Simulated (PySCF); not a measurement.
C$_{2}$H$_{7}$BGaN: geometry relaxation

The run: geometry relaxation of C$_{2}$H$_{7}$BGaN, SMILES BC#[C][GaH2-][NH3+]. Method and program: PBE0-D3(BJ)/def2-SVP geometry optimisation, gas phase (PySCF 2.14.0).

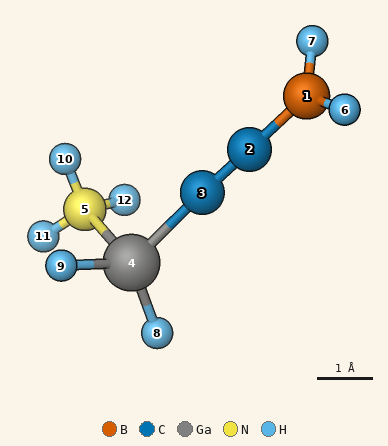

Fig. 1: The input geometry (ball-and-stick view, seen at a tilt; atoms are numbered from 1 in the order of the input). Sticks mark near contacts. Bond lengths as drawn: B–C 1.52 Å, B–H 1.14 to 1.19 Å, C–C 1.24 Å, C–Ga 1.90 Å, Ga–H 1.55 to 1.56 Å, Ga–N 2.17 Å and H–N 1.02 to 1.04 Å.

## Input file
```
{"job": {"xc": "PBE0", "basis": "def2-SVP", "d3": "d3bj", "grid": 1, "shake": 0.01, "kind": "geom"}, "charge": 0, "multiplicity": 1}
B      3.221400     0.333550     0.842700
C      1.860580    -0.043300     0.288100
C      0.742590    -0.347960    -0.151650
Ga    -0.914210    -0.920930    -0.888990
N     -2.232790     0.482630     0.106220
H      4.165690    -0.174160     0.458220
H      3.275250     1.206820     1.643670
H     -1.231580    -0.534280    -2.356280
H     -1.545150    -2.230860    -0.313820
H     -2.138160     0.380420     1.136800
H     -3.223750     0.379580    -0.114320
H     -1.940180     1.440210    -0.115550
```

The first line tells a small driver script what to run in PySCF; the rest is the geometry in Å.

Run on 1 CPU thread, shared host.

Run as:
```bash
OMP_NUM_THREADS=1 python <driver script> task.json out
```

## The program's output
```
step   0  E = -2084.00711703  max force = 0.042008
step   1  E = -2084.01175732  max force = 0.004801
step   2  E = -2084.01192329  max force = 0.002501
step   3  E = -2084.01198488  max force = 0.000721
step   4  E = -2084.01200090  max force = 0.000371
step   5  E = -2084.01200694  max force = 0.000368
optimisation converged
```

## Trajectory as extended XYZ (Å, eV, eV/Å), 6 frames, from step=0 to step=5
```
12
Properties=species:S:1:pos:R:3:forces:R:3 step=0 energy=-56708.72213
B     3.2214    0.3336    0.8427   -2.1601   0.4823  -0.0700
C     1.8606   -0.0433    0.2881    0.0639  -0.0219   0.0810
C     0.7426   -0.3480   -0.1517    1.0068   0.2805   0.4020
Ga   -0.9142   -0.9209   -0.8890   -0.8808  -0.1676  -0.0370
N    -2.2328    0.4826    0.1062    0.3764   0.1022   0.8710
H     4.1657   -0.1742    0.4582    1.5953  -0.8945  -0.5710
H     3.2753    1.2068    1.6437    0.1114   0.3740   0.4465
H    -1.2316   -0.5343   -2.3563    0.0221   0.1322  -0.3443
H    -1.5452   -2.2309   -0.3138    0.0366  -0.1778   0.1068
H    -2.1382    0.3804    1.1368   -0.0587   0.0531  -0.7943
H    -3.2237    0.3796   -0.1143    0.0580   0.0243  -0.0977
H    -1.9402    1.4402   -0.1155   -0.1710  -0.1868   0.0069
12
Properties=species:S:1:pos:R:3:forces:R:3 step=1 energy=-56708.84840
B     3.1374    0.3867    0.8454   -0.0279  -0.0701  -0.1430
C     1.8151   -0.0535    0.2932    0.0130   0.0329   0.0353
C     0.7276   -0.4068   -0.1732    0.0202  -0.0447  -0.0409
Ga   -0.9777   -0.9717   -0.9253   -0.2469   0.0100  -0.0179
N    -2.1473    0.4934    0.1358    0.0536  -0.0696  -0.0153
H     4.1549   -0.1365    0.4527    0.0073   0.0174   0.0540
H     3.1904    1.2716    1.6627    0.0317   0.0517   0.0764
H    -1.2806   -0.5626   -2.4150    0.0676   0.0464   0.0295
H    -1.6067   -2.2947   -0.3454    0.0682   0.0297   0.0430
H    -2.0038    0.3574    1.1369   -0.0191   0.0048   0.0041
H    -3.1506    0.4512   -0.0485    0.0529   0.0072  -0.0058
H    -1.8191    1.4337   -0.0873   -0.0207  -0.0158  -0.0193
12
Properties=species:S:1:pos:R:3:forces:R:3 step=2 energy=-56708.85292
B     3.1367    0.3856    0.8323   -0.0360  -0.0068   0.0089
C     1.8137   -0.0574    0.2837    0.0266   0.0162  -0.0151
C     0.7245   -0.4125   -0.1789    0.0455  -0.0359   0.0132
Ga   -0.9896   -0.9723   -0.9184   -0.1286   0.0151  -0.0384
N    -2.1468    0.4904    0.1379    0.0529  -0.0486   0.0064
H     4.1647   -0.1312    0.4610   -0.0127  -0.0059  -0.0026
H     3.1833    1.2698    1.6563    0.0169   0.0164   0.0088
H    -1.2625   -0.5474   -2.4073    0.0142   0.0272   0.0021
H    -1.6118   -2.2944   -0.3362    0.0406   0.0102   0.0344
H    -2.0097    0.3553    1.1401   -0.0131   0.0114   0.0031
H    -3.1481    0.4536   -0.0516   -0.0056  -0.0013  -0.0094
H    -1.8148    1.4285   -0.0870   -0.0008   0.0019  -0.0114
12
Properties=species:S:1:pos:R:3:forces:R:3 step=3 energy=-56708.85459
B     3.1319    0.3864    0.8307   -0.0063   0.0062   0.0326
C     1.8129   -0.0580    0.2761   -0.0201   0.0329   0.0000
C     0.7246   -0.4156   -0.1869    0.0283  -0.0312   0.0069
Ga   -0.9983   -0.9704   -0.9180   -0.0171   0.0103  -0.0371
N    -2.1423    0.4869    0.1396    0.0157  -0.0062   0.0158
H     4.1566   -0.1365    0.4607    0.0159  -0.0006   0.0007
H     3.1834    1.2715    1.6567   -0.0022  -0.0208  -0.0316
H    -1.2648   -0.5352   -2.4047   -0.0082   0.0082  -0.0008
H    -1.6051   -2.2919   -0.3238    0.0111  -0.0124   0.0174
H    -2.0053    0.3566    1.1423   -0.0048   0.0111   0.0028
H    -3.1435    0.4507   -0.0496   -0.0183  -0.0032  -0.0057
H    -1.8106    1.4237   -0.0914    0.0060   0.0058  -0.0010
12
Properties=species:S:1:pos:R:3:forces:R:3 step=4 energy=-56708.85503
B     3.1293    0.3834    0.8304    0.0056   0.0155   0.0191
C     1.8125   -0.0592    0.2695   -0.0102   0.0118  -0.0005
C     0.7256   -0.4184   -0.1955    0.0100  -0.0182  -0.0119
Ga   -1.0025   -0.9694   -0.9220    0.0153  -0.0007  -0.0119
N    -2.1379    0.4869    0.1421   -0.0097   0.0122   0.0107
H     4.1592   -0.1354    0.4681   -0.0016  -0.0108  -0.0047
H     3.1759    1.2693    1.6546   -0.0041  -0.0063  -0.0107
H    -1.2797   -0.5315   -2.4061   -0.0051   0.0011   0.0049
H    -1.5978   -2.2917   -0.3170    0.0003  -0.0101   0.0018
H    -1.9968    0.3611    1.1448   -0.0003   0.0050   0.0018
H    -3.1404    0.4499   -0.0427   -0.0033  -0.0005  -0.0004
H    -1.8079    1.4231   -0.0941    0.0031   0.0009   0.0019
12
Properties=species:S:1:pos:R:3:forces:R:3 step=5 energy=-56708.85519
B     3.1269    0.3829    0.8300    0.0091  -0.0017  -0.0036
C     1.8122   -0.0597    0.2640   -0.0085   0.0112   0.0074
C     0.7269   -0.4211   -0.2031    0.0010  -0.0100  -0.0189
Ga   -1.0042   -0.9699   -0.9247    0.0163  -0.0072   0.0109
N    -2.1346    0.4885    0.1454   -0.0118   0.0092   0.0044
H     4.1569   -0.1381    0.4704   -0.0026  -0.0050   0.0015
H     3.1714    1.2691    1.6529   -0.0028   0.0033   0.0003
H    -1.2900   -0.5307   -2.4065   -0.0043   0.0004   0.0026
H    -1.5929   -2.2938   -0.3146   -0.0031   0.0009  -0.0067
H    -1.9900    0.3654    1.1480    0.0012  -0.0001  -0.0003
H    -3.1379    0.4516   -0.0357    0.0040   0.0012   0.0019
H    -1.8050    1.4241   -0.0940    0.0013  -0.0022   0.0006
```

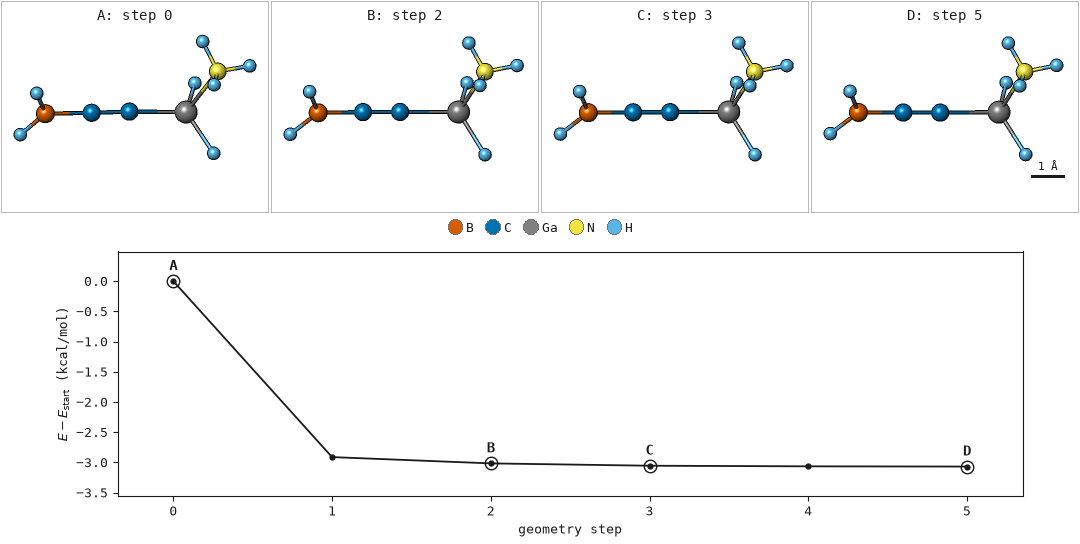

Fig. 2: Frames of the relaxation (ball-and-stick view, seen at an oblique angle) above the curves, on which the letters mark them (steps are counted from 0).

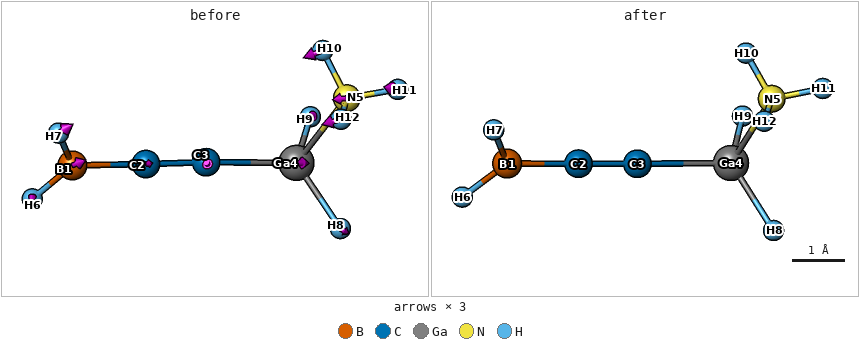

Fig. 3: Before (left) and after (right) the relaxation, at one scale (ball-and-stick view, seen at an oblique angle). The pink arrows give the displacements, magnified 3 times. After 5 geometry steps the energy has fallen by 3.07 kcal/mol. The largest force component goes from 2.2 to 0.019 eV/Å. The atom that moves furthest after the best rigid fit is H10 (0.14 Å). Largest moves by element: H 0.14 Å, B 0.11 Å, Ga 0.11 Å, N 0.10 Å, C 0.09 Å. Among the contacts that change: B1–H6 1.139 → 1.209 Å, C3–Ga4 1.902 → 1.954 Å, Ga4–N5 2.168 → 2.133 Å, B1–H7 1.186 → 1.210 Å. Among the angles that change: H8–Ga4–H9 118.3° → 122.2°, C3–Ga4–N5 99.0° → 95.3°, N5–Ga4–H9 97.4° → 100.5°. (Atoms are counted from 1 in the order of the input.)

## Key numbers

| quantity | value |
| --- | --- |
| outcome | converged |
| total energy | −2084.012007 hartree |
| dipole moment | 5.92 D |
| point group | C1 |
| wall time | 39 s |
| peak memory | 0.5 GiB |

Hardware used: one thread of Arm Neoverse V1. The machine was shared with other jobs.
